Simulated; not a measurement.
# Cl2H5NSiZn: the cost of one run

Program: an electronic-structure code. Level of theory: RKS BLYP-D4/def2-SVP. These are calculated values, not measurements.

## (1) The starting structure

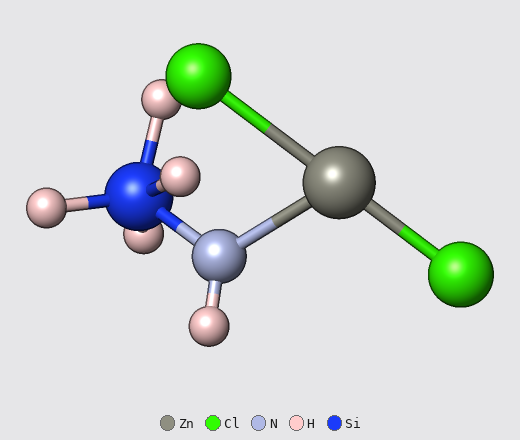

The starting structure, seen from a chosen angle (zinc grey, chlorine green, nitrogen light blue, hydrogen pink, silicon blue).

As a file:

```xyz
10

Zn    0.0000    0.0000    0.0000
Cl    0.0000    0.0000    2.5900
Cl    0.0000    0.0000   -2.2400
N    -2.1162    0.0000    0.7032
H    -2.8363   -0.6071    0.2169
Si   -2.6070    1.0424    2.1120
H    -3.2749    0.2206    3.1171
H    -1.4207    1.6591    2.6986
H    -3.5197    2.0851    1.6522
H    -1.4703    0.0000    1.8808
```

## (2) A restrained relaxation towards end A

Springs on the bonds that form and break draw the guess towards this end; the thresholds are loose.

Input file input.yaml:

```yaml
crystal:
  periodic: [false, false, false]
  atoms:
    - { symbol: Zn, position_ang: [0.0, 0.0, 0.0] }
    - { symbol: Cl, position_ang: [0.0, 0.0, 2.59] }
    - { symbol: Cl, position_ang: [0.0, 0.0, -2.24] }
    - { symbol: "N", position_ang: [-2.1162, 0.0, 0.7032] }
    - { symbol: H, position_ang: [-2.8363, -0.6071, 0.2169] }
    - { symbol: Si, position_ang: [-2.607, 1.0424, 2.112] }
    - { symbol: H, position_ang: [-3.2749, 0.2206, 3.1171] }
    - { symbol: H, position_ang: [-1.4207, 1.6591, 2.6986] }
    - { symbol: H, position_ang: [-3.5197, 2.0851, 1.6522] }
    - { symbol: H, position_ang: [-1.4703, 0.0, 1.8808] }
basis:
  gaussian: { orbitals: def2-SVP }
hamiltonian:
  xc: blyp
  dispersion: d4
relax:
  f_tol: 0.15
  max_steps: 25
  restrain:
    - { distance: [0, 3], at: 3.13, k: 30.0 }
    - { distance: [9, 1], at: 2.57, k: 30.0 }
    - { distance: [0, 1], at: 2.24, k: 30.0 }
    - { distance: [9, 3], at: 1.06, k: 30.0 }
```

Run with:

```
dft run input.yaml --threads 4 --pin off --max-ram 5120MiB --backend cpu --events-out ev --progress --plain --runs-dir out
```

**Question.** How long does this run take on 4 threads of Arm Neoverse V1, shared host, and how much memory does it need?

About 32 s, with a peak of 0.19 GiB.
